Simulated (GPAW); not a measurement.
# Screening of a field by SbI3 monolayer, part 2 of 2

Wanted: the out-of-plane polarisability of SbI3 monolayer.

GPAW 26.7.0; GPAW, PAW setups; layer in a repeated cell with vacuum, relaxation of atoms and in-plane cell (the session's first sound run).

So far. Step 5 (In a field): The dipole is now -0.158 e Å, against -8.9e-4 in the run without a field.

### 8. In a field

Level of this step: GPAW, PAW setups; slab in vacuum (GPAW).

run.py

```python
import json
import numpy as np
from ase import Atoms
from gpaw import GPAW, PW
from gpaw.external import ConstantElectricField

slab = Atoms(
    ['I', 'I', 'I', 'Sb', 'Sb', 'I', 'I', 'I'],
    positions=[
        [4.95158, -0.00000, 8.00000],
        [-2.47579, 4.28820, 8.00000],
        [1.35459, 2.34622, 8.00000],
        [-0.00000, 4.42294, 9.79033],
        [3.83039, 2.21148, 9.79033],
        [2.70918, -0.00000, 11.58066],
        [-1.35459, 2.34622, 11.58066],
        [2.47579, 4.28820, 11.58066]],
    cell=[[7.66077, -0.0, 0.0], [-3.83038, 6.63442, 0.0], [0.0, 0.0, 19.5807]],
    pbc=[True, True, False])

slab.calc = GPAW(mode=PW(400), xc='PBE', kpts={'size': (6, 6, 1), 'gamma': True},
                 occupations={'name': 'fermi-dirac', 'width': 0.05}, nbands='160%',
                 convergence={'density': 1e-05}, maxiter=200,
                 poissonsolver={'dipolelayer': 'xy'},
                 external=ConstantElectricField(0.1, [0, 0, 1]),
                 symmetry={'tolerance': 1e-3}, txt='slab.txt')
result = {}
energy = slab.get_potential_energy()
fermi = slab.calc.get_fermi_level()
v = slab.calc.get_electrostatic_potential().mean((0, 1)) - fermi
n = slab.calc.get_pseudo_density().mean((0, 1))
L = slab.cell[2, 2]
z = np.arange(len(v)) * L / len(v)
low, high = slab.positions[:, 2].min(), slab.positions[:, 2].max()
below, above = np.interp([low - 5.8, high + 5.8], z, v)
slopes = [np.interp(x, z, np.gradient(v, z)) for x in (low - 5.8, high + 5.8)]
eps = np.array([[slab.calc.get_eigenvalues(k, s) for k in range(len(slab.calc.get_ibz_k_points()))]
                for s in range(slab.calc.get_number_of_spins())]) - fermi
top, bottom = eps[eps < 0].max(), eps[eps > 0].min()
dipole = slab.get_dipole_moment()[2]
print(f'energy {energy:.4f} eV, Fermi level {fermi:.4f} eV, dipole {dipole:.5f} e A')
print(f'potential 5.8 A off the faces, from the Fermi level: lower {below:.4f} eV, upper {above:.4f} eV')
print(f'slope of the potential there: lower {slopes[0]:.5f}, upper {slopes[1]:.5f} eV/A')
print(f'nearest levels on the mesh: {top:.4f} and {bottom:.4f} eV')
print('magnetic moment', round(slab.get_magnetic_moment(), 3))
result.update(energy=energy, fermi=fermi, dipole=dipole, below=below, above=above, slopes=slopes, edges=[top, bottom],
              z=z.tolist(), v=v.tolist(), n=n.tolist(), positions=slab.positions.tolist(),
              forces=slab.get_forces(apply_constraint=False).tolist(), moments=slab.get_magnetic_moments().tolist())
json.dump(result, open('result.json', 'w'))
```

On the command line:

```console
> OMP_NUM_THREADS=1 OPENBLAS_NUM_THREADS=1 python run.py
```

Output:

```text
energy -20.4331 eV, Fermi level -2.2145 eV, dipole 0.15848 e A
potential 5.8 A off the faces, from the Fermi level: lower 5.3452 eV, upper 4.7809 eV
slope of the potential there: lower -0.00014, upper -0.00001 eV/A
nearest levels on the mesh: -1.2029 and 1.0396 eV
magnetic moment 0.0
```

Elapsed: 5.8 min, on 1 thread of Arm Neoverse V2, shared host; peak memory 0.82 GiB.

The dipole is now 0.158 e Å, against -8.9e-4 in the run without a field.

### 9. In a field

Changes to run.py since step 8:

```diff
@@ -24,3 +24,3 @@
                  poissonsolver={'dipolelayer': 'xy'},
-                 external=ConstantElectricField(0.1, [0, 0, 1]),
+                 external=ConstantElectricField(0.2, [0, 0, 1]),
                  symmetry={'tolerance': 1e-3}, txt='slab.txt')
```

Output:

```text
energy -20.4569 eV, Fermi level -2.2062 eV, dipole 0.31701 e A
potential 5.8 A off the faces, from the Fermi level: lower 5.6198 eV, upper 4.4911 eV
slope of the potential there: lower -0.00021, upper -0.00008 eV/A
nearest levels on the mesh: -1.2124 and 1.0299 eV
magnetic moment 0.0
```

The job ended after 5.8 min (1 thread; peak memory 0.82 GiB).

Table of electrostatic potential energy of an electron (without an applied field's), less the Fermi level, planar mean by z:

| z (Å) | electrostatic potential energy of an electron (without an applied field's), less the Fermi level, planar mean (eV) |
| --- | --- |
| 0 | 5.06 |
| 1 | 5.62 |
| 2 | 5.62 |
| 3 | 5.62 |
| 4 | 5.62 |
| 5 | 5.61 |
| 6 | 5.48 |
| 7 | 3.11 |
| 8 | -11.7 |
| 9 | -0.632 |
| 10 | -5.30 |
| 11 | -3.92 |
| 12 | -6.15 |
| 13 | 3.81 |
| 14 | 4.46 |
| 15 | 4.49 |
| 16 | 4.49 |
| 17 | 4.49 |
| 18 | 4.49 |
| 19 | 4.49 |

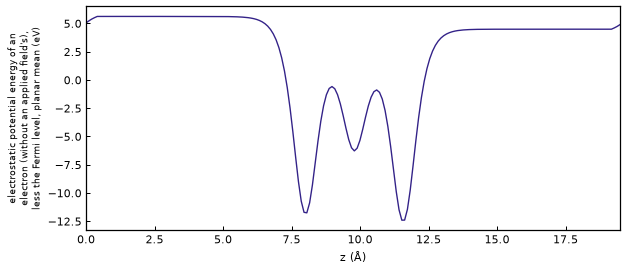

Electrostatic potential energy of an electron (without an applied field's), less the Fermi level, planar mean, plotted against z.

The dipole is now 0.317 e Å, against -8.9e-4 in the run without a field.

### 10. Field on

Changes to run.py since step 9:

```diff
@@ -24,3 +24,3 @@
                  poissonsolver={'dipolelayer': 'xy'},
-                 external=ConstantElectricField(0.2, [0, 0, 1]),
+                 external=ConstantElectricField(0.3, [0, 0, 1]),
                  symmetry={'tolerance': 1e-3}, txt='slab.txt')
```

Output:

```text
energy -20.4965 eV, Fermi level -2.2367 eV, dipole 0.47563 e A
potential 5.8 A off the faces, from the Fermi level: lower 5.9338 eV, upper 4.2404 eV
slope of the potential there: lower -0.00028, upper -0.00015 eV/A
nearest levels on the mesh: -1.1839 and 1.0580 eV
magnetic moment 0.0
```

Run time: 5.3 min. Hardware: 1 thread; peak memory 0.82 GiB.

The dipole is now 0.476 e Å, against -8.9e-4 in the run without a field.

### 11. The series

The members are put on one axis.

This step: induced dipole against applied field (GPAW 26.7.0).

Dipole along the normal against field:

| field (V/Å) | dipole along the normal (e·Å) |
| --- | --- |
| -0.200 | -0.317 |
| -0.100 | -0.158 |
| -0.050 | -0.0792 |
| 0.000 | -8.9e-4 |
| 0.050 | 0.0792 |
| 0.100 | 0.158 |
| 0.200 | 0.317 |
| 0.300 | 0.476 |

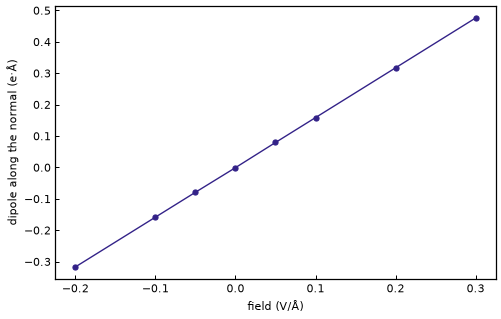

Dipole along the normal, plotted against field.

### 12. A changed run

One more run, with changed settings.

This step: GPAW, PAW setups; slab in vacuum (GPAW 26.7.0).

Changes to run.py since step 10:

```diff
@@ -3,4 +3,3 @@
 from ase import Atoms
-from gpaw import GPAW, PW
-from gpaw.external import ConstantElectricField
+from gpaw import GPAW
 
@@ -20,7 +19,6 @@
 
-slab.calc = GPAW(mode=PW(400), xc='PBE', kpts={'size': (6, 6, 1), 'gamma': True},
+slab.calc = GPAW(mode='fd', h=0.4, xc='PBE', kpts={'size': (6, 6, 1), 'gamma': True},
                  occupations={'name': 'fermi-dirac', 'width': 0.05}, nbands='160%',
-                 convergence={'density': 1e-05}, maxiter=200,
+                 convergence={'density': 1e-05}, maxiter=50,
                  poissonsolver={'dipolelayer': 'xy'},
-                 external=ConstantElectricField(0.3, [0, 0, 1]),
                  symmetry={'tolerance': 1e-3}, txt='slab.txt')
```

Output:

```text
energy -21.7485 eV, Fermi level -5.0361 eV, dipole -0.00140 e A
potential 5.8 A off the faces, from the Fermi level: lower 5.0335 eV, upper 5.0387 eV
slope of the potential there: lower -0.00001, upper 0.00001 eV/A
nearest levels on the mesh: -1.2427 and 1.0726 eV
magnetic moment 0.0
```

Elapsed: 80 s, on 1 thread; peak memory 0.27 GiB.

The run finished. A setting was moved off its sound value on purpose, so it serves as a test and not as the result.

The fault put into the input: a grid far too coarse (mode = "fd" and h = 0.4).

The two runs compared:

| quantity | this run | sound run | difference |
| --- | --- | --- | --- |
| upper work function (eV) | 5.0387 | 5.0938 | -0.0551 |
| lower work function (eV) | 5.0335 | 5.0886 | -0.0551 |
| upper ionisation energy (eV) | 6.2814 | 6.2679 | 0.0135 |

The two runs differ clearly in the lower work function: 5.03 eV against 5.09 eV.

### 13. Outcome

```json
{
  "work function, upper and lower face (Fermi level placed in the gap by the smearing)": "5.094 and 5.089 eV",
  "ionisation energy from the upper face (highest filled level on the mesh)": "6.27 eV",
  "electron affinity from the upper face (lowest empty Kohn-Sham level on the mesh)": "4.03 eV",
  "dipole along the normal": "-8.9e-4 e Å, near the numerical noise",
  "induced dipole per field": "1.59 e Å per V/Å",
  "out-of-plane polarisability per area, α/(ε0 A)": "5.64 Å"
}
```

The field induces 1.59 e Å per V/Å, a polarisable thickness α/(ε0 A) of 5.64 Å beside 3.58 Å between the outermost nuclei. A perfect conductor would give the distance between its two image planes; a dielectric of thickness t gives t(1 - 1/ε). The levels nearest the Fermi level on the mesh lie 2.24 eV apart, so the slab is gapped there: the smearing puts the Fermi level inside the gap, and from either face the ionisation energy is the work function plus 1.2 eV. Both are Kohn-Sham levels on the mesh, and semilocal gaps are too small, so the affinity tends to come out too large and the ionisation energy too small. The induced dipole is linear in the field over this range. The starting lattice was a guess from atomic radii; the relaxation moved it by 11 %. With elements this heavy, spin-orbit coupling can move band edges by tenths of an eV. The small printed dipole stands for a step of 3.2 meV from the lower to the upper face, and the probes find 5.2 meV; values this small are near the numerical noise of both. The layer's cell and atoms come from the relaxation; spin-orbit coupling and temperature are left out.

[Logs are printed without paths, hosts, clocks, repeated set-up lines and the standing remarks that a program may print on its own settings, such as how far it seeks lower states.]

[Hosts, paths, dates, database ids (printed as entryN), source tags and the programs' standing remarks are cut or masked in the printed files.]
